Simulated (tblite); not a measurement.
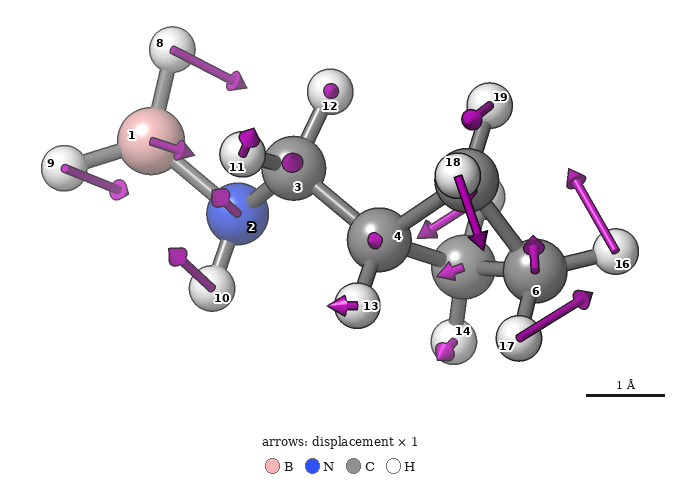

This is a relaxation of C$_{5}$H$_{12}$BN. The starting structure is drawn; purple arrows show the displacements, at their true length. The two geometries are superimposed by the best rigid fit.

A ball-and-stick model, seen at a tilt.

Computed with GFN2-xTB geometry optimisation, gas phase in tblite 0.8.0. 

Question: Which element moves most?

Answer: Hydrogen: up to 1.47 Å, against 0.71 Å for nitrogen.

Question: What did the optimiser do to the structure, and how much energy did it gain?

Answer: After 110 geometry steps the energy has fallen by 169.1 kJ/mol. The largest move after the best rigid fit is that of an H atom, 1.47 Å. Largest moves by element: H 1.47 Å, N 0.71 Å, C 0.67 Å, B 0.65 Å. Among the contacts that change: B–N 1.533 → 1.376 Å, B–H 1.207 → 1.173 Å, C–H 1.126 → 1.092 Å, C–H 1.108 → 1.088 Å. Among the angles between lasting bonds that change: B–N–C 111.0° → 127.6°, H–C–H 119.3° → 108.6°, C–C–H 118.1° → 109.3°. Among other motions, torsion angles change about C–C by about 45°, C–C by about 45°, C–C by about 40°.

The GFN2-xTB geometry optimisation behind this (19 atoms in its input) took 0.67 s of wall time on one thread of Arm Neoverse V1, with a peak memory of 0.18 GiB. The host was shared, so the time is rough.
